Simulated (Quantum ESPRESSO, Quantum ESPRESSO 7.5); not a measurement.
# 1T-SnI2, 2 layers, AA stacking: a series in the field along the normal

What law, if any, do the results for 1T-SnI2, 2 layers, AA stacking follow against the field along the normal?

Method: plane-wave DFT, PBE, GBRV ultrasoft pseudopotentials (geometry by pw.x at PBE-D3(BJ), GBRV ultrasoft), in Quantum ESPRESSO 7.5.

### 1. Starting point

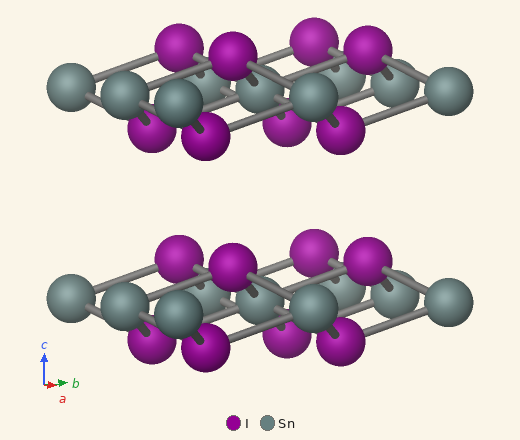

The cell as given, from the side, with the c axis up (iodine purple, tin teal). 2×2×1 cells are drawn. Some periodic images of atoms are drawn too.

The cell holds 6 atoms: 4 I and 2 Sn. Cell: a = 4.590 Å, b = 4.590 Å, c = 23.778 Å, α = 90.0°, β = 90.0°, γ = 120.0°. It derives from SnI2. Vacuum lies along c.

As a file:

```cif
data_structure
_symmetry_space_group_name_H-M 'P 1'
_symmetry_Int_Tables_number 1
_cell_length_a 4.5900
_cell_length_b 4.5900
_cell_length_c 23.7777
_cell_angle_alpha 90.000
_cell_angle_beta 90.000
_cell_angle_gamma 120.000
_cell_volume 433.84
loop_
_atom_site_label
_atom_site_type_symbol
_atom_site_fract_x
_atom_site_fract_y
_atom_site_fract_z
_atom_site_occupancy
I1 I 0.66667 0.33333 0.35748 1
Sn2 Sn 0.00000 0.00000 0.39509 1
I3 I 0.33333 0.66667 0.43271 1
I4 I 0.66667 0.33333 0.56729 1
Sn5 Sn 0.00000 0.00000 0.60491 1
I6 I 0.33333 0.66667 0.64252 1
```

Set-up: Cell and atoms are relaxed without a field with a D3(BJ) correction and then held. Sawtooth field with dipole correction, 17 Å of vacuum in the starting cell, Fermi-Dirac smearing of 0.002 Ry; bands along a path at each field.

Members -0.05, 0.1, -0.1, 0.2, -0.2, 0.3 and -0.3 took the same steps and show in the table alone.

This sheet is a model structure: its symmetry is held, and its stability is not tested here.

### 2. Variable-cell relaxation of the reference

What the set-up leaves free in this member is relaxed.

The input, ref.relax.in:

```
&control
  prefix = 'ref.relax'
  outdir = './out'
  pseudo_dir = './pseudo'
  nstep = 80
  forc_conv_thr = 0.0004
  calculation = 'vc-relax'
  etot_conv_thr = 1e-06
/
&system
  ibrav = 0
  nat = 6
  ntyp = 2
  ecutwfc = 50
  ecutrho = 250
  vdw_corr = 'grimme-d3'
  dftd3_version = 4
  occupations = 'smearing'
  smearing = 'fd'
  degauss = 0.004
/
&electrons
  conv_thr = 1e-09
  mixing_beta = 0.4
  electron_maxstep = 120
  mixing_mode = 'plain'
/
&ions
/
&cell
  cell_dofree = '2Dxy'
  press_conv_thr = 0.3
/
ATOMIC_SPECIES
  I   126.9045  i_pbe_v1.uspp.F.UPF
  Sn  118.7100  sn_pbe_v1.4.uspp.F.UPF
CELL_PARAMETERS angstrom
  4.59000000000000 0.00000000000000 0.00000000000000
  -2.29500000000000 3.97505660337057 0.00000000000000
  0.00000000000000 0.00000000000000 23.77770876399966
ATOMIC_POSITIONS crystal
  I   0.666666666700 0.333333333300 0.357477673075
  Sn  0.000000000000 0.000000000000 0.395093879071
  I   0.333333333300 0.666666666700 0.432710085068
  I   0.666666666700 0.333333333300 0.567289914932
  Sn  0.000000000000 0.000000000000 0.604906120929
  I   0.333333333300 0.666666666700 0.642522326925
K_POINTS automatic
  6 6 1 0 0 0
```

Launch:

```console
> OMP_NUM_THREADS=1 mpirun -n 4 pw.x -nk 2 -in ref.relax.in > ref.relax.out
```

What it wrote:

```text
Program PWSCF v.7.5 starts
[citation notice left out]

     Parallel version (MPI & OpenMP), running on       4 processor cores
     Number of MPI processes:                 4
     Threads/MPI process:                     1

     MPI processes distributed on     1 nodes
[...]
Current dimensions of program PWSCF are:
     Max number of different atomic species (ntypx) = 10
     Max number of k-points (npk) =  40000
     Max angular momentum in pseudopotentials (lmaxx) =  4
     Message from routine setup:
     using ibrav=0 with symmetry is DISCOURAGED, use correct ibrav instead

     K-points division:     npool     =       2
     R & G space division:  proc/nbgrp/npool/nimage =       2
     Subspace diagonalization in iterative solution of the eigenvalue problem:
     a serial algorithm will be used

     Parallelization info
     --------------------
     sticks:   dense  smooth     PW     G-vecs:    dense   smooth      PW
     Min         642     519    150                97580    69987   10694
     Max         643     520    151                97611    69998   10703
     Sum        1285    1039    301               195191   139985   21397

     Using Slab Decomposition

     bravais-lattice index     =            0
     lattice parameter (alat)  =       8.6738  a.u.
     unit-cell volume          =    2927.6733 (a.u.)^3
     number of atoms/cell      =            6
     number of atomic types    =            2
     number of electrons       =        56.00
     number of Kohn-Sham states=           34
     kinetic-energy cutoff     =      50.0000  Ry
     charge density cutoff     =     250.0000  Ry
     scf convergence threshold =      1.0E-09
     mixing beta               =       0.4000
     number of iterations used =            8  plain     mixing
     energy convergence thresh.=      1.0E-06
     force convergence thresh. =      4.0E-04
     press convergence thresh. =      3.0E-01
     Exchange-correlation=  SLA  PW   PBX  PBC
                           (   1   4   3   4   0   0   0)
     nstep                     =           80

     celldm(1)=   8.673843  celldm(2)=   0.000000  celldm(3)=   0.000000
     celldm(4)=   0.000000  celldm(5)=   0.000000  celldm(6)=   0.000000

     crystal axes: (cart. coord. in units of alat)
               a(1) = (   1.000000   0.000000   0.000000 )
               a(2) = (  -0.500000   0.866025   0.000000 )
               a(3) = (   0.000000   0.000000   5.180329 )

     reciprocal axes: (cart. coord. in units 2 pi/alat)
               b(1) = (  1.000000  0.577350 -0.000000 )
               b(2) = (  0.000000  1.154701  0.000000 )
               b(3) = (  0.000000 -0.000000  0.193038 )

     PseudoPot. # 1 for I  read from file:
     ./pseudo/i_pbe_v1.uspp.F.UPF
     Pseudo is Ultrasoft + core correction, Zval =  7.0
     Generated by new atomic code, or converted to UPF format
     Using radial grid of  893 points,  6 beta functions with:
                l(1) =   0
                l(2) =   0
                l(3) =   1
                l(4) =   1
                l(5) =   2
                l(6) =   2
     Q(r) pseudized with  8 coefficients,  rinner =    1.500   1.500   1.500
                                                       1.500   1.500

     PseudoPot. # 2 for Sn read from file:
     ./pseudo/sn_pbe_v1.4.uspp.F.UPF
     Pseudo is Ultrasoft + core correction, Zval = 14.0
     Generated by new atomic code, or converted to UPF format
     Using radial grid of  891 points,  6 beta functions with:
                l(1) =   0
                l(2) =   0
                l(3) =   1
                l(4) =   1
                l(5) =   2
                l(6) =   2
     Q(r) pseudized with  8 coefficients,  rinner =    1.350   1.350   1.350
                                                       1.350   1.350

     atomic species   valence    mass     pseudopotential
     I                 7.00   126.90450     I ( 1.00)
     Sn               14.00   118.71000     Sn( 1.00)

     12 Sym. Ops., with inversion, found

   Cartesian axes

     site n.     atom                  positions (alat units)
         1        I      tau(   1) = (   0.5000000   0.2886751   1.8518519  )
         2        Sn     tau(   2) = (   0.0000000   0.0000000   2.0467162  )
         3        I      tau(   3) = (  -0.0000000   0.5773503   2.2415805  )
         4        I      tau(   4) = (   0.5000000   0.2886751   2.9387482  )
         5        Sn     tau(   5) = (   0.0000000   0.0000000   3.1336125  )
         6        I      tau(   6) = (  -0.0000000   0.5773503   3.3284769  )

     --------------------------------------------
     DFT-D3 Dispersion Correction (3-body terms):
     --------------------------------------------
       Reference C6 values for interpolation:

         atom   Coordination number   C6
         Sn         0.000          1255.14
         Sn         0.951          1084.09
         Sn         1.950          1010.83
         Sn         2.926           818.29
         Sn         3.912           672.20
         I          0.000           703.93
         I          0.997           717.00

       Values used:

         atom   Coordination number  R0_AB[au]  C6      C8
         I          5.609            3.532    717.00  65856.01
         Sn         5.997            3.957    672.20  84369.06
         I          5.877            3.532    717.00  65856.01
         I          5.877            3.532    717.00  65856.01
         Sn         5.997            3.957    672.20  84369.06
         I          5.609            3.532    717.00  65856.01

         Molecular C6 ( Ry / a.u.^6 ) =     25254.74

     number of k points=     7  Fermi-Dirac smearing, width (Ry)=  0.0040
                       cart. coord. in units 2pi/alat
        k(    1) = (   0.0000000   0.0000000   0.0000000), wk =   0.0555556
        k(    2) = (   0.0000000   0.1924501   0.0000000), wk =   0.3333333
        k(    3) = (   0.0000000   0.3849002   0.0000000), wk =   0.3333333
        k(    4) = (   0.0000000  -0.5773503   0.0000000), wk =   0.1666667
        k(    5) = (   0.1666667   0.2886751   0.0000000), wk =   0.3333333
        k(    6) = (   0.1666667   0.4811252   0.0000000), wk =   0.6666667
        k(    7) = (   0.3333333   0.5773503   0.0000000), wk =   0.1111111

     Dense  grid:   195191 G-vectors     FFT dimensions: (  45,  45, 240)

     Smooth grid:   139985 G-vectors     FFT dimensions: (  40,  40, 216)

     Estimated max dynamical RAM per process >     252.25 MB

     Estimated total dynamical RAM >     961.33 MB

     Check: negative core charge=   -0.000002

[...]
!    total energy              =    -581.23606886 Ry
     estimated scf accuracy    <          9.1E-10 Ry
     smearing contrib. (-TS)   =      -0.00000274 Ry
     internal energy E=F+TS    =    -581.23606611 Ry

     The total energy is F=E-TS. E is the sum of the following terms:
     one-electron contribution =   -1713.96085736 Ry
     hartree contribution      =     874.95960802 Ry
     xc contribution           =    -280.04842401 Ry
     ewald contribution        =     537.93598264 Ry
     DFT-D3 Dispersion         =      -0.12237540 Ry

     convergence has been achieved in   9 iterations

     negative rho (up, down):  5.357E-04 0.000E+00

     Forces acting on atoms (cartesian axes, Ry/au):

     atom    1 type  1   force =    -0.00000000   -0.00000000   -0.07854256
     atom    2 type  2   force =    -0.00000000    0.00000000    0.00085267
     atom    3 type  1   force =     0.00000000    0.00000000    0.07244446
     atom    4 type  1   force =    -0.00000000   -0.00000000   -0.07244446
     atom    5 type  2   force =     0.00000000   -0.00000000   -0.00085267
     atom    6 type  1   force =    -0.00000000   -0.00000000    0.07854256

     Total force =     0.151115     Total SCF correction =     0.000067

     Computing stress (Cartesian axis) and pressure

     negative rho (up, down):  5.357E-04 0.000E+00
          total   stress  (Ry/bohr**3)                   (kbar)     P=       40.78
   0.00032113  -0.00000000   0.00000000           47.24       -0.00        0.00
  -0.00000000   0.00032113   0.00000000           -0.00       47.24        0.00
  -0.00000000  -0.00000000   0.00018933           -0.00       -0.00       27.85

     Energy error            =      1.4E-01 Ry
     Gradient error          =      7.9E-02 Ry/Bohr
     Cell gradient error     =      4.7E+01 kbar

     number of scf cycles    =   3
     number of bfgs steps    =   2

     enthalpy           old  =    -581.0969448799 Ry
     enthalpy           new  =    -581.2360688554 Ry

     CASE: enthalpy          _new < enthalpy          _old

     new trust radius        =       0.4008638333 bohr
     new conv_thr            =       0.0000000010 Ry

     new unit-cell volume =   3441.37675 a.u.^3 (   509.95942 Ang^3 )
     density =      2.42601 g/cm^3

CELL_PARAMETERS (angstrom)
   4.976425329  -0.000000000   0.000000000
  -2.488212664   4.309710755   0.000000000
   0.000000000   0.000000000  23.777708764

ATOMIC_POSITIONS (crystal)
I                0.6666666667        0.3333333333        0.3423946250
Sn              -0.0000000000        0.0000000000        0.3953050440
I                0.3333333333        0.6666666667        0.4472483759
I                0.6666666667        0.3333333333        0.5527516241
Sn               0.0000000000       -0.0000000000        0.6046949560
I                0.3333333333        0.6666666667        0.6576053750

[...]
NEW-OLD atomic charge density approx. for the potential
     New effective cutoffs (rho, wfc):  249.68   49.83

     negative rho (up, down):  5.747E-04 0.000E+00

     total cpu time spent up to now is      103.5 secs

     per-process dynamical memory:   113.8 Mb

[...]
!    total energy              =    -581.34243806 Ry
[...]
Total force =     0.059573     Total SCF correction =     0.000025
[...]
number of bfgs steps    =   3
[...]
new trust radius        =       0.1769126538 bohr
[...]
!    total energy              =    -581.35892548 Ry
[...]
Total force =     0.028233     Total SCF correction =     0.000050
[...]
number of bfgs steps    =   4
[...]
new trust radius        =       0.0851125103 bohr
[...]
!    total energy              =    -581.36133276 Ry
[...]
Total force =     0.018022     Total SCF correction =     0.000025
[...]
number of bfgs steps    =   5
[...]
new trust radius        =       0.0416672138 bohr
[...]
!    total energy              =    -581.36203457 Ry
[...]
Total force =     0.015624     Total SCF correction =     0.000011
[...]
number of bfgs steps    =   6
[...]
new trust radius        =       0.0458339352 bohr
[...]
!    total energy              =    -581.36294195 Ry
[...]
Total force =     0.014407     Total SCF correction =     0.000016
[...]
number of bfgs steps    =   7
[...]
new trust radius        =       0.0687509028 bohr
[...]
!    total energy              =    -581.36447343 Ry
[...]
Total force =     0.013959     Total SCF correction =     0.000052
[...]
number of bfgs steps    =   8
[...]
new trust radius        =       0.1031263542 bohr
[...]
!    total energy              =    -581.36690291 Ry
[...]
Total force =     0.015091     Total SCF correction =     0.000015
[...]
number of bfgs steps    =   9
[...]
new trust radius        =       0.1546895313 bohr
[...]
!    total energy              =    -581.42619189 Ry
[...]
Total force =     0.032951     Total SCF correction =     0.000083
[...]
number of bfgs steps    =  20
[...]
new trust radius        =       0.1290749845 bohr
[...]
!    total energy              =    -581.42825181 Ry
[...]
Total force =     0.035662     Total SCF correction =     0.000022
[...]
number of bfgs steps    =  21
[...]
new trust radius        =       0.1419824830 bohr
[...]
Self-consistent Calculation

     iteration #  1     ecut=    50.00 Ry     beta= 0.40
     Davidson diagonalization with overlap
     ethr =  1.00E-06,  avg # of iterations = 14.3

     negative rho (up, down):  1.012E-04 0.000E+00

     total cpu time spent up to now is      807.5 secs

     total energy              =    -581.40817357 Ry
     estimated scf accuracy    <       0.04466564 Ry

[...]
iteration # 12     ecut=    50.00 Ry     beta= 0.40
[...]
negative rho (up, down):  1.395E-04 0.000E+00

[...]
End of self-consistent calculation

          k = 0.0000 0.0000 0.0000 ( 17501 PWs)   bands (ev):

   -20.7853 -20.7853 -20.7853 -20.7853 -20.7772 -20.7772 -20.7752 -20.7752
   -20.7751 -20.7751 -12.3361 -12.1506 -11.9389 -11.5765  -6.0454  -5.7948
    -2.1522  -1.3279  -1.1507  -1.1507  -1.0520  -1.0520  -0.9848  -0.9848
    -0.6837  -0.6837  -0.4922   0.3495   2.2294   2.5381   3.0008   3.0008
     3.1649   3.1649

          k = 0.0000 0.1998 0.0000 ( 17481 PWs)   bands (ev):

   -20.7862 -20.7861 -20.7830 -20.7829 -20.7768 -20.7767 -20.7758 -20.7757
   -20.7754 -20.7754 -12.2146 -12.0463 -11.8587 -11.5274  -6.0264  -5.8769
    -2.3960  -1.9778  -1.9043  -1.6669  -1.5016  -1.5008  -1.3293  -1.0214
    -0.8083  -0.6736   0.0119   0.2743   2.6244   2.9254   3.1622   3.1944
     3.3860   3.4333

          k = 0.0000 0.3995 0.0000 ( 17481 PWs)   bands (ev):

   -20.7889 -20.7887 -20.7795 -20.7793 -20.7789 -20.7787 -20.7756 -20.7754
   -20.7729 -20.7728 -11.9214 -11.8123 -11.6922 -11.4536  -6.1445  -6.0721
    -3.2911  -2.8655  -2.6012  -2.0773  -1.9461  -1.7340  -1.6012  -1.2133
    -1.0919  -0.7767  -0.4983  -0.0312   2.7017   3.0466   3.3713   3.5143
     3.6703   3.9851

          k =-0.0000-0.5993 0.0000 ( 17482 PWs)   bands (ev):

   -20.7905 -20.7904 -20.7805 -20.7804 -20.7776 -20.7775 -20.7748 -
[key lines of the parts left out:]
total energy              =    -581.43072438 Ry
the Fermi energy is     1.3393 ev
convergence has been achieved in  13 iterations
```

Run time: 18 min. Hardware: 4 MPI ranks of Arm Neoverse V2, shared host; peak memory 1.1 GiB; 74 min of CPU time.

Step by step (22 of 30):

| step | energy less that of the first step (eV) | largest force (eV/Å) | volume (Å³) |
| --- | --- | --- | --- |
| 1 | 0.0000 | 4.1022 | 433.84 |
| 2 | -2.5056 | 3.0120 | 453.53 |
| 4 | -5.8457 | 0.8865 | 509.96 |
| 5 | -6.0700 | 0.4819 | 525.45 |
| 7 | -6.1123 | 0.2687 | 532.44 |
| 8 | -6.1247 | 0.2260 | 532.17 |
| 9 | -6.1455 | 0.1755 | 530.50 |
| 11 | -6.2285 | 0.2473 | 519.72 |
| 12 | -6.2994 | 0.3839 | 507.50 |
| 13 | -6.3915 | 0.6204 | 486.71 |
| 15 | -6.5693 | 1.0916 | 437.85 |
| 16 | -6.6939 | 0.9591 | 423.69 |
| 18 | -6.8437 | 0.3378 | 401.91 |
| 19 | -6.8856 | 0.2569 | 400.85 |
| 20 | -6.9356 | 0.3761 | 400.19 |
| 22 | -7.0133 | 0.5951 | 401.86 |
| 23 | -7.0469 | 0.5473 | 402.65 |
| 24 | -7.0978 | 0.3669 | 403.31 |
| 26 | -7.1340 | 0.0246 | 402.32 |
| 27 | -7.1342 | 0.0030 | 401.70 |
| 29 | -7.1343 | 0.0012 | 401.97 |
| 30 | -7.0815 | 0.0014 | 401.97 |

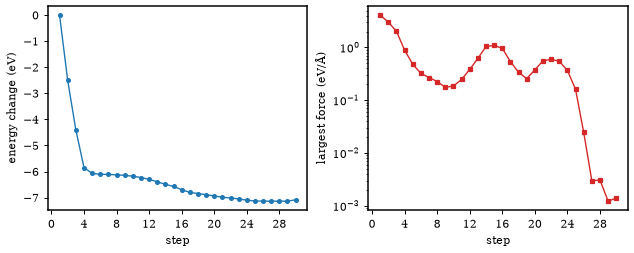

Energy and largest force along the relaxation.

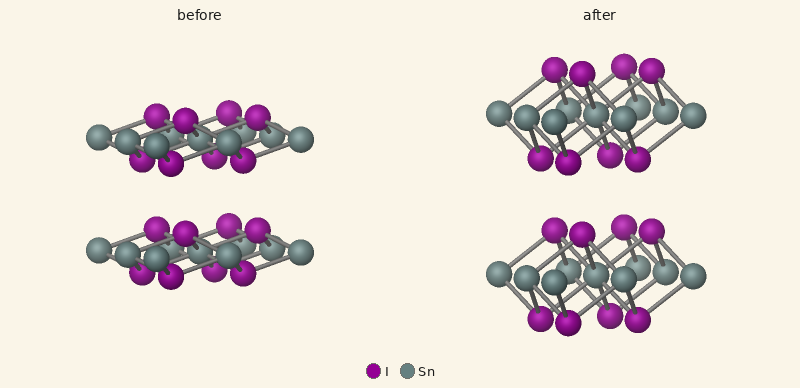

Before and after, at one scale.

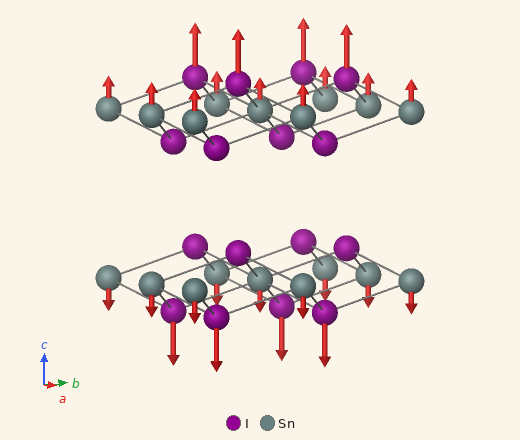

Displacements in the relaxation, scaled, measured against the changing cell; the longest in the cell stands for 2.06 Å. 2×2×1 cells are drawn. Some periodic images of atoms are drawn too.

| cell as run | before | after | change |
| --- | --- | --- | --- |
| a (Å) | 4.590 | 4.418 | -3.7 % |
| b (Å) | 4.590 | 4.418 | -3.7 % |

The atoms that moved most (Å, along periodic axes as changes of fractional coordinates times the final cell, across vacuum about the mean position):

| atom | dx | dy | dz | length |
| --- | --- | --- | --- | --- |
| I6 | 0.000 | 0.000 | 2.063 | 2.063 |
| I1 | 0.000 | 0.000 | -2.063 | 2.063 |
| Sn2 | 0.000 | 0.000 | -1.052 | 1.052 |
| Sn5 | 0.000 | 0.000 | 1.052 | 1.052 |
| I4 | 0.000 | 0.000 | 0.044 | 0.044 |
| I3 | 0.000 | 0.000 | -0.044 | 0.044 |

 The last row is no step: it is a fresh SCF in the final cell with a new plane-wave basis, +53 meV from the row before, a sign that the cell is biased by the basis (Pulay stress).

Read from the output:

```
free energy  : -7910.8026 eV
Fermi energy : 1.266 eV
```

(Continued in part 2 of 4.)

[Logs are printed without paths, hosts, clocks, repeated set-up lines and the standing remarks that a program may print on its own settings, such as how far it seeks lower states.]

[Hosts, paths, dates, database ids (printed as entryN), source tags and the programs' standing remarks are cut or masked in the printed files.]

[Maps of the electrostatic potential energy from the unnamed code leave out the sawtooth potential of an applied field or a dipole correction, so their vacuum need not be flat; planar profiles and work functions include it.]
